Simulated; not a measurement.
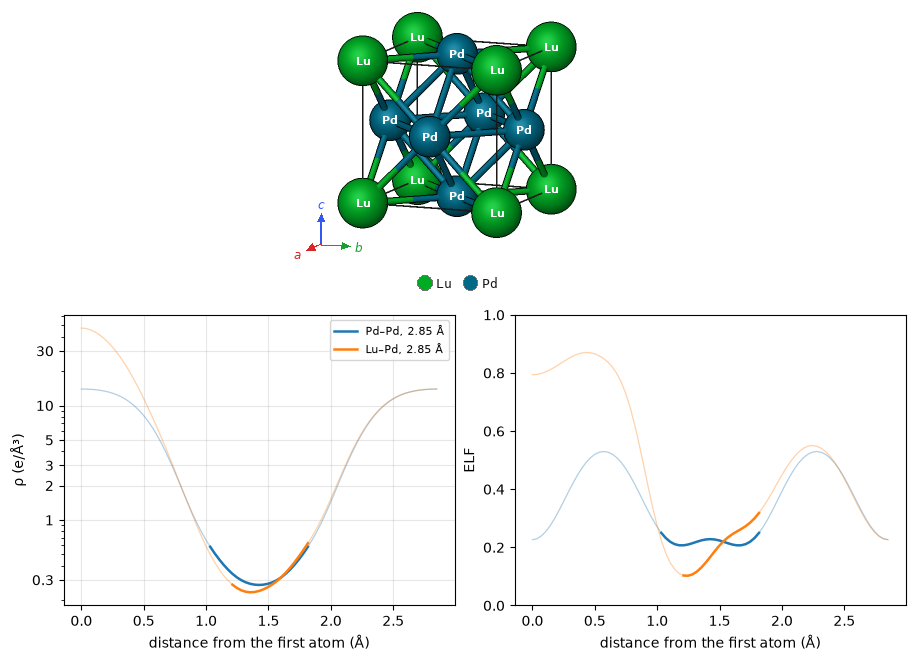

Figure. LuPd3. Valence charge density (pseudo) and electron localisation function along straight lines between neighbouring atoms. Thin, pale parts lie inside the atomic spheres. The structure is drawn too.

Space group Pm-3m; started from the AuCu3 prototype; computed without spin polarisation.

Theory: DFT PBEsol, scalar-relativistic, plane waves, PAW.

In a PAW calculation such maps are meaningful between the atoms, not at the nuclei.

### What can be read from the curves?

Pd–Pd (2.85 Å): the density is about 0.27 e/Å³ at the midpoint; the ELF is about 0.25 at the midpoint: no shared electron pair shows on this line.
Lu–Pd (2.85 Å): ρ is about 0.24 e/Å³ halfway; the ELF is about 0.15 at the midpoint; no shared electron pair shows on this line.

Time and hardware: the PBEsol single point behind this (4 atoms in its input) took 6.8 s on 4 threads of Arm Neoverse V1, with a peak memory of 0.48 GiB. The host was shared, and the program was a development build.
